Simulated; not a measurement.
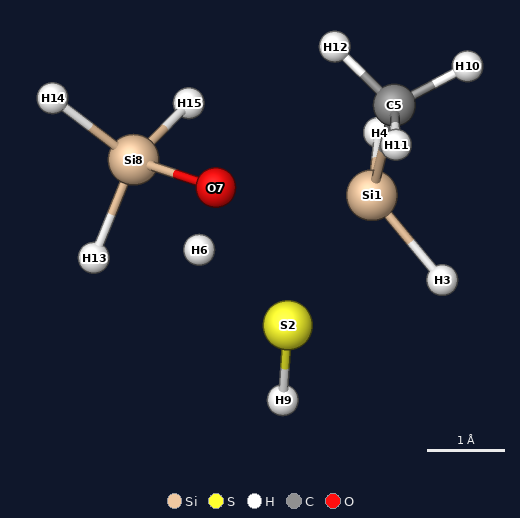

The starting structure (ball-and-stick view, seen at a tilt; atoms are numbered from 1 in the order of the input).

## Geometry relaxation, with input and output: CH10OSSi2 (part 1 of 2)

System: CH10OSSi2.
Method: RHF/def2-SVP.

The input holds or restrains some coordinates. It belongs to a series of runs on one base structure; here: pulled along the bonds that form and break, towards end A. Figures and captions count atoms from 1; the log counts them from 0 in places.

## Input file
```yaml
crystal:
  periodic: [false, false, false]
  atoms:
    - { symbol: Si, position_ang: [-0.5677, 0.6097, -0.823] }
    - { symbol: S, position_ang: [0.1592, -1.6412, -1.7137] }
    - { symbol: H, position_ang: [-1.73, 0.3937, -1.6853] }
    - { symbol: H, position_ang: [-1.1117, 1.5145, 0.2065] }
    - { symbol: C, position_ang: [1.017, 1.412, -1.468] }
    - { symbol: H, position_ang: [0.4076, -1.4325, 0.0458] }
    - { symbol: O, position_ang: [0.0126, -0.5025, 0.8207] }
    - { symbol: Si, position_ang: [-0.2483, -0.6754, 2.4118] }
    - { symbol: H, position_ang: [-0.9952, -2.2557, -1.4905] }
    - { symbol: H, position_ang: [0.7935, 2.4114, -1.8255] }
    - { symbol: H, position_ang: [1.4645, 0.8552, -2.2848] }
    - { symbol: H, position_ang: [1.7569, 1.5008, -0.678] }
    - { symbol: H, position_ang: [-1.0756, -1.8745, 2.5706] }
    - { symbol: H, position_ang: [1.0595, -0.8375, 3.0445] }
    - { symbol: H, position_ang: [-0.9424, 0.522, 2.8688] }
basis:
  gaussian: { orbitals: def2-SVP }
hamiltonian:
  xc: hf
relax:
  f_tol: 0.15
  max_steps: 25
  restrain:
    - { distance: [0, 6], at: 3.07, k: 30.0 }
    - { distance: [5, 1], at: 2.66, k: 30.0 }
    - { distance: [0, 1], at: 2.16, k: 30.0 }
    - { distance: [5, 6], at: 0.97, k: 30.0 }
```

Hardware: 2 threads of Arm Neoverse V1, 24 GiB of memory available, shared host.

Launched with:
```bash
dft run input.yaml --threads 2 --pin off --max-ram 3072MiB --backend cpu --events-out ev --progress --plain --runs-dir out
```

## The program's output
```
The last accepted step is kept in [file] (removed where the run ends without a failure and the disk answers)
Engine: dft, aarch64-unknown-linux-gnu
Functional definition: HF
  exchange = exact_x
  correlation = 0
1366 factors; integrals over basis functions are off by at most 4.9e-4 eV
mean field evaluation 1: about -29753.0946 eV, gradient 3.6e1 eV
mean field evaluation 2: about -29753.1405 eV, gradient 3.6e1 eV
mean field evaluation 4: about -29756.5160 eV, gradient 4.6e0 eV
mean field evaluation 8: about -29756.5864 eV, gradient 3.0e-4 eV
mean field -29756.58635500 eV, -1093.5343788075 hartree, gradient 1.2e-5 eV, S^2 0.000000; 0 other end points of the search recorded, 0 dependent functions left out
the calculation of the forces begins
reference -29756.58635500 eV, -1093.5343788075 hartree; 34, 34 occupied and 98, 98 virtual orbitals, 1366 factors
relax step   1: F+E_penalty+E_count = -29756.58635500 eV  Δ(F+E_penalty+E_count) = +0.000e0 eV  max|allowed force component| = 4.311e0 eV/Å  E_restraint = 29.84985194 eV  max|allowed force component, restraints' pulls added| = 3.169e1 eV/Å  Δτ_max = 0.0000 Å  (34 SCF iters, accepted)
  distance Si 0 - O 6 = 2.0677 Å
  distance H 5 - S 1 = 1.7892 Å
  distance Si 0 - S 1 = 2.5275 Å
  distance H 5 - O 6 = 1.2733 Å
these checks for a lower state are left out or cut short: starts, cluster_reference, orbital_swaps, neighbouring_geometries, increment
1366 factors; integrals over basis functions are off by at most 4.8e-4 eV
mean field evaluation 16: about -29756.6192 eV, gradient 1.9e-4 eV
mean field -29756.61916864 eV, -1093.5355846868 hartree, gradient 2.3e-5 eV, S^2 0.000000; 0 other end points of the search recorded, 0 dependent functions left out
[... from here on the field's lines of each further geometry are left out, up to the last ...]
relax step   2: F+E_penalty+E_count = -29756.61916864 eV  Δ(F+E_penalty+E_count) = -3.281e-2 eV  max|allowed force component| = 6.190e0 eV/Å  E_restraint = 13.55476133 eV  max|allowed force component, restraints' pulls added| = 2.085e1 eV/Å  Δτ_max = 0.1948 Å  (40 SCF iters, accepted)
relax step   3: F+E_penalty+E_count = -29756.37302692 eV  Δ(F+E_penalty+E_count) = +2.461e-1 eV  max|allowed force component| = 3.729e0 eV/Å  E_restraint = 4.04396305 eV  max|allowed force component, restraints' pulls added| = 9.588e0 eV/Å  Δτ_max = 0.1947 Å  (32 SCF iters, accepted)
relax step   4: F+E_penalty+E_count = -29756.91091919 eV  Δ(F+E_penalty+E_count) = -5.379e-1 eV  max|allowed force component| = 3.479e0 eV/Å  E_restraint = 0.31482235 eV  max|allowed force component, restraints' pulls added| = 1.541e0 eV/Å  Δτ_max = 0.1918 Å  (31 SCF iters, accepted)
relax step   5: F+E_penalty+E_count = -29757.82133407 eV  Δ(F+E_penalty+E_count) = -9.104e-1 eV  max|allowed force component| = 1.616e0 eV/Å  E_restraint = 0.04497318 eV  max|allowed force component, restraints' pulls added| = 9.555e-1 eV/Å  Δτ_max = 0.1988 Å  (32 SCF iters, accepted)
relax step   6: F+E_penalty+E_count = -29758.37598591 eV  Δ(F+E_penalty+E_count) = -5.547e-1 eV  max|allowed force component| = 6.359e-1 eV/Å  E_restraint = 0.01510845 eV  max|allowed force component, restraints' pulls added| = 6.717e-1 eV/Å  Δτ_max = 0.1949 Å  (32 SCF iters, accepted)
relax step   7: F+E_penalty+E_count = -29758.59590088 eV  Δ(F+E_penalty+E_count) = -2.199e-1 eV  max|allowed force component| = 6.032e-1 eV/Å  E_restraint = 0.00528849 eV  max|allowed force component, restraints' pulls added| = 5.503e-1 eV/Å  Δτ_max = 0.2000 Å  (30 SCF iters, accepted)
relax step   8: F+E_penalty+E_count = -29758.77746948 eV  Δ(F+E_penalty+E_count) = -1.816e-1 eV  max|allowed force component| = 5.638e-1 eV/Å  E_restraint = 0.00645176 eV  max|allowed force component, restraints' pulls added| = 4.294e-1 eV/Å  Δτ_max = 0.2000 Å  (32 SCF iters, accepted)
relax step   9: F+E_penalty+E_count = -29758.90273687 eV  Δ(F+E_penalty+E_count) = -1.253e-1 eV  max|allowed force component| = 5.770e-1 eV/Å  E_restraint = 0.00593846 eV  max|allowed force component, restraints' pulls added| = 3.195e-1 eV/Å  Δτ_max = 0.2000 Å  (32 SCF iters, accepted)
relax step  10: F+E_penalty+E_count = -29758.94402043 eV  Δ(F+E_penalty+E_count) = -4.128e-2 eV  max|allowed force component| = 4.663e-1 eV/Å  E_restraint = 0.00636229 eV  max|allowed force component, restraints' pulls added| = 1.813e-1 eV/Å  Δτ_max = 0.1995 Å  (32 SCF iters, accepted)
relax step  11: F+E_penalty+E_count = -29758.94800704 eV  Δ(F+E_penalty+E_count) = -3.987e-3 eV  max|allowed force component| = 6.852e-1 eV/Å  E_restraint = 0.00644185 eV  max|allowed force component, restraints' pulls added| = 2.890e-1 eV/Å  Δτ_max = 0.1525 Å  (32 SCF iters, accepted)
relax step  12: F+E_penalty+E_count = -29758.95353628 eV  Δ(F+E_penalty+E_count) = -5.529e-3 eV  max|allowed force component| = 5.477e-1 eV/Å  E_restraint = 0.00542032 eV  max|allowed force component, restraints' pulls added| = 1.861e-1 eV/Å  Δτ_max = 0.0566 Å  (32 SCF iters, accepted)
relax step  13: F+E_penalty+E_count = -29758.95377066 eV  Δ(F+E_penalty+E_count) = -2.344e-4 eV  max|allowed force component| = 5.520e-1 eV/Å  E_restraint = 0.00694059 eV  max|allowed force component, restraints' pulls added| = 4.631e-1 eV/Å  Δτ_max = 0.2000 Å  (32 SCF iters, rejected (line search))
the calculation of the forces begins
reference -29758.95845203 eV, -1093.6215517655 hartree; 34, 34 occupied and 98, 98 virtual orbitals, 1366 factors
relax step  14: F+E_penalty+E_count = -29758.95845203 eV  Δ(F+E_penalty+E_count) = -4.916e-3 eV  max|allowed force component| = 5.121e-1 eV/Å  E_restraint = 0.00592783 eV  max|allowed force component, restraints' pulls added| = 5.887e-2 eV/Å  Δτ_max = 0.0977 Å  (32 SCF iters, accepted)
```

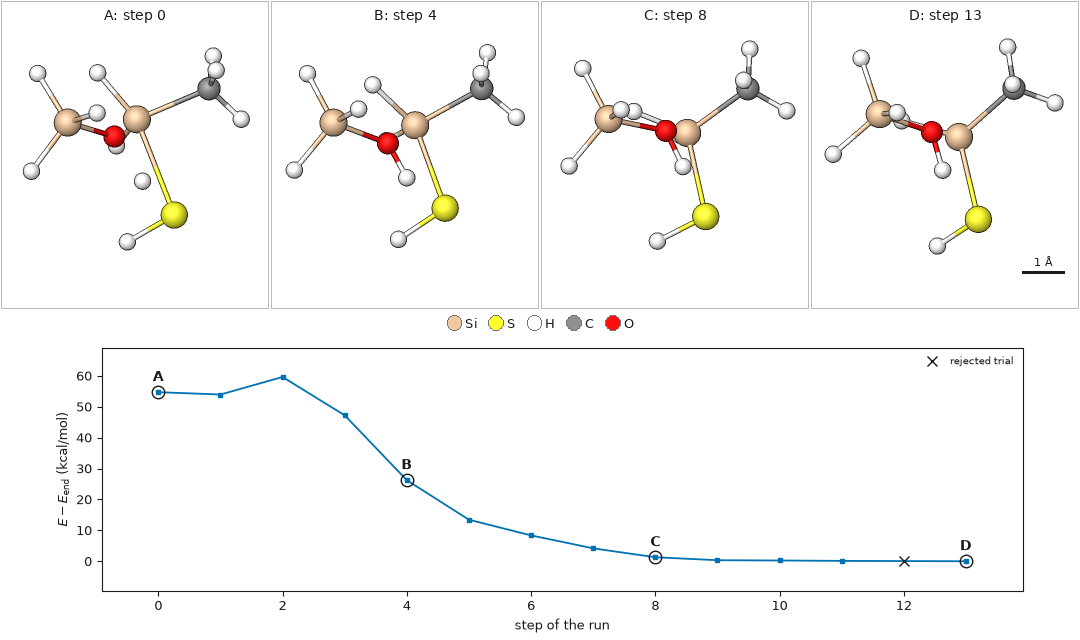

Frames of the restrained relaxation (ball-and-stick view, seen at a tilt) above the curves, on which the letters mark them (the first geometry is step 0 here and step 1 in the log).

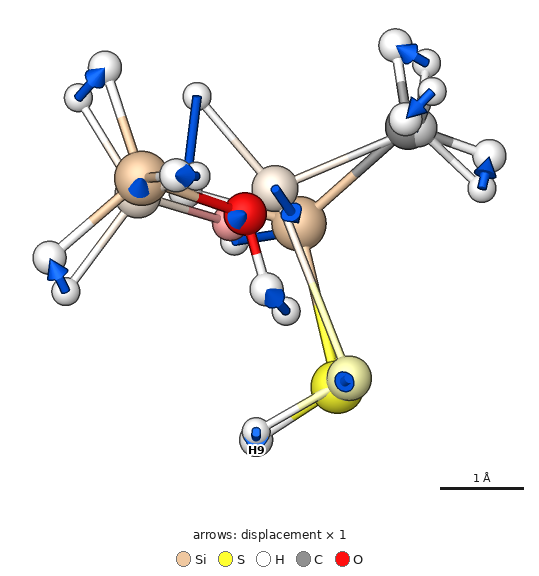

Start (faint) and end (solid) with the displacements as blue arrows, at true length (ball-and-stick view, seen at a tilt). The two geometries are laid on each other by the best rigid fit. The energy falls by 54.7 kcal/mol in 13 geometry steps. Largest force component: 4.3 eV/Å at the start, 0.51 eV/Å at the end. The line search rejected the trial step at point 12 (counted from 0) and went back. The atom that moves furthest after the best rigid fit is H4 (1.22 Å). By element the largest moves are H 1.22 Å, Si 0.75 Å, O 0.56 Å, S 0.36 Å, C 0.12 Å. Among the contacts that change: Si1–S2 2.528 → 2.168 Å, H6–O7 1.273 → 0.955 Å, O7–Si8 1.622 → 1.657 Å, Si1–H3 1.463 → 1.485 Å. New bonds form: H6–O7 (1.27 → 0.96 Å). Among the angles that change: S2–Si1–H4 154.0° → 111.4°, S2–Si1–H3 83.6° → 106.4°, S2–Si1–C5 91.0° → 108.1°. (Atoms are counted from 1 in the order of the input.)

```
  distance Si 0 - O 6 = 3.0806 Å
  distance H 5 - S 1 = 2.6585 Å
  distance Si 0 - S 1 = 2.1678 Å
  distance H 5 - O 6 = 0.9552 Å
1366 factors; integrals over basis functions are off by at most 6.4e-4 eV
mean field -29758.95845203 eV, -1093.6215517655 hartree, gradient 2.5e-5 eV, S^2 0.000000; 1 other end points of the search recorded, 0 dependent functions left out
the calculation of the forces begins
reference -29758.95845203 eV, -1093.6215517655 hartree; 34, 34 occupied and 98, 98 virtual orbitals, 1366 factors
Total energy: -29758.95845203 eV, -1093.6215517655 hartree
Atom 0 at    -0.686038     0.435690    -1.533903 Å, force    -0.162956     0.322607    -0.260516 eV/Å
Atom 1 at    -0.159444    -1.632286    -1.915276 Å, force     0.081744    -0.219388     0.005077 eV/Å
Atom 2 at    -1.465921     0.892933    -2.712308 Å, force    -0.000230     0.013964     0.013678 eV/Å
Atom 3 at    -1.575945     0.557827    -0.364027 Å, force     0.007595    -0.006263    -0.001647 eV/Å
Atom 4 at     0.901584     1.427599    -1.416623 Å, force     0.004416     0.029439    -0.041681 eV/Å
Atom 5 at     0.523984    -1.385690     0.642035 Å, force    -0.037651     0.409052     0.196626 eV/Å
Atom 6 at     0.462548    -0.573273     1.140574 Å, force     0.120996    -0.512060     0.102592 eV/Å
Atom 7 at     0.037862    -0.629559     2.741023 Å, force    -0.008963    -0.001467    -0.041857 eV/Å
Atom 8 at    -1.405234    -2.094720    -2.050322 Å, force    -0.007780    -0.008021    -0.001000 eV/Å
Atom 9 at     0.663189     2.491859    -1.327859 Å, force     0.015823    -0.049034     0.008348 eV/Å
Atom 10 at     1.497527     1.291650    -2.323716 Å, force    -0.029978     0.011871     0.055321 eV/Å
Atom 11 at     1.491909     1.129469    -0.551320 Å, force    -0.014361     0.001282    -0.013547 eV/Å
Atom 12 at    -1.080702    -1.581855     2.949584 Å, force     0.017254     0.022219     0.000947 eV/Å
Atom 13 at     1.175305    -1.059946     3.586920 Å, force    -0.007774     0.003336    -0.006747 eV/Å
Atom 14 at    -0.380723     0.730304     3.135117 Å, force     0.021866    -0.017537    -0.015594 eV/Å
Dipole moment:    -0.135177    -0.029200     0.125176 e Å
```

## Trajectory as extended XYZ (Å, eV, eV/Å), 14 frames, from step=1 to step=14
```
15
Properties=species:S:1:pos:R:3:forces:R:3 step=1 energy=-29756.58635
Si   -0.5677    0.6097   -0.8230    1.0269  -0.4728   1.1942
S     0.1592   -1.6412   -1.7137    0.5432  -0.3208   1.0080
H    -1.7300    0.3937   -1.6853   -0.2263   0.1286  -0.1541
H    -1.1117    1.5145    0.2065   -0.1564   0.3085   0.0919
C     1.0170    1.4120   -1.4680   -0.3779  -0.1673  -0.1455
H     0.4076   -1.4325    0.0458   -1.0052   2.0170   0.4638
O     0.0126   -0.5025    0.8207    0.8268  -1.3818  -4.3113
Si   -0.2483   -0.6754    2.4118   -0.1411  -0.0950   0.7060
H    -0.9952   -2.2557   -1.4905   -0.2853  -0.2050  -0.1082
H     0.7935    2.4114   -1.8255   -0.0641   0.3375  -0.0466
H     1.4645    0.8552   -2.2848    0.0155  -0.0751  -0.1304
H     1.7569    1.5008   -0.6780    0.0175  -0.0149   0.2574
H    -1.0756   -1.8745    2.5706   -0.1738  -0.2452   0.3669
H     1.0595   -0.8375    3.0445    0.1882  -0.0703   0.4333
H    -0.9424    0.5220    2.8688   -0.1881   0.2566   0.3746
15
Properties=species:S:1:pos:R:3:forces:R:3 step=2 energy=-29756.61917
Si   -0.5839    0.6302   -0.9799    1.3694  -0.6226   2.0815
S     0.1019   -1.5665   -1.8487   -0.2231   0.2164   0.7740
H    -1.7518    0.3934   -1.7064   -1.5550   0.4336  -1.2736
H    -1.1061    1.5050    0.1887    0.3161  -0.7677  -0.6390
C     1.0219    1.4165   -1.4782   -0.0958   0.2517  -0.5478
H     0.4267   -1.3970    0.2364   -1.2110   2.8648   2.6674
O     0.0838   -0.6165    0.9080    1.6034  -2.0265  -6.1901
Si   -0.2519   -0.6866    2.4571   -0.0740  -0.6192   1.7056
H    -0.9953   -2.2563   -1.4934    0.0705   0.0891  -0.2281
H     0.7944    2.4168   -1.8273    0.1352   0.4447  -0.1372
H     1.4673    0.8552   -2.2887    0.2098   0.0112  -0.2685
H     1.7542    1.4993   -0.6750   -0.2684  -0.1295   0.2158
H    -1.0796   -1.8801    2.5787   -0.3795  -0.3475   0.6902
H     1.0633   -0.8394    3.0556    0.2560  -0.0608   0.9571
H    -0.9450    0.5261    2.8729   -0.1536   0.2622   0.1928
```

Run time: the run behind this (15 atoms in its input) took 43 s (wall time) on 2 threads of Arm Neoverse V1. The machine was shared, and the program was a development build.
